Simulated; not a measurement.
# MoS₂ and WS₂: how the bands change down the column

MoS₂ and WS₂ in single layers of one structure, both computed with PBE and spin–orbit coupling. They differ in one element alone, Mo and W, which stand in one column of the periodic table. Each panel has its zero at its own valence-band top.

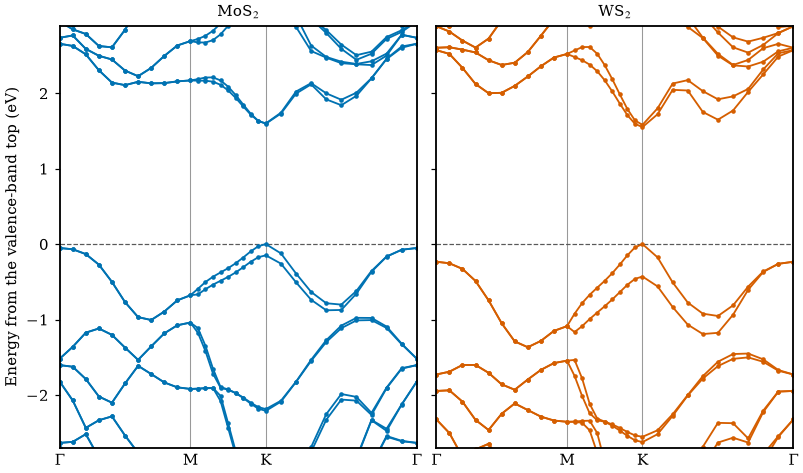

```
compound  a (Å)  gap on the path (eV)    kind  valence top  conduction bottom
    MoS₂   3.18                  1.60  direct            K                  K
     WS₂   3.19                  1.55  direct            K                  K
```

From MoS₂ to WS₂ the gap falls, from 1.60 to 1.55 eV. Both gaps are direct on this path. Spin–orbit coupling is included.

Wall times of the underlying runs (SCF and bands, PBE, spin-orbit, 3 atoms, k-mesh 9×9×1, cutoff 420 eV), all on 1 × NVIDIA H100 80GB HBM3 (shared by up to 3 runs) with 3 threads of AMD EPYC 7R13 (Zen 3), shared host:

| formula | wall time |
| --- | --- |
| MoS2 | 8.4 s |
| WS2 | 5 s |
